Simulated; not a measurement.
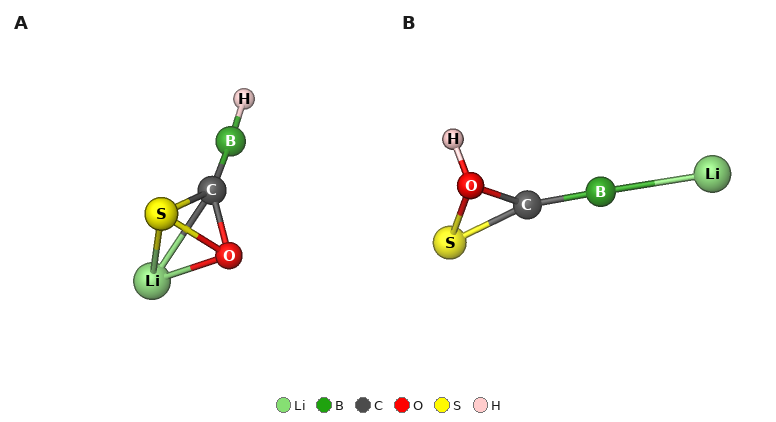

2 stationary structures of one formula. State: charge +1, singlet. Geometries: PBE0-D4/def2-TZVP. Electronic energies: PBE0-D4/def2-TZVP, without zero-point energy. No frequency run is at hand to confirm each as a minimum.

Which structure is the most stable?

A is lowest (C1); B lies 2.440 eV above it (C1).

Give E(B) − E(A) in eV at these levels too: PBE-D4/def2-TZVPP; RHF-CCSD(T) (frozen core)/def2-TZVPP; B3LYP-D4/def2-TZVPP; PBE0-D4/def2-TZVP; PBE0-D4/def2-TZVPP; ωB97M-V/def2-TZVPP; r2SCAN-D4/def2-TZVPP.

```csv
level,E(B) − E(A) (eV)
PBE-D4/def2-TZVPP,+2.432
RHF-CCSD(T) (frozen core)/def2-TZVPP,+2.267
B3LYP-D4/def2-TZVPP,+2.423
PBE0-D4/def2-TZVP,+2.440
PBE0-D4/def2-TZVPP,+2.413
ωB97M-V/def2-TZVPP,+2.339
r2SCAN-D4/def2-TZVPP,+2.516
```

Timing: 14 timed runs behind this (inputs of 6 atoms) took 1.8 to 63 s of wall time each (median 4 s), on 2 threads of Arm Neoverse V2. The hosts were shared, and the program was a development build.
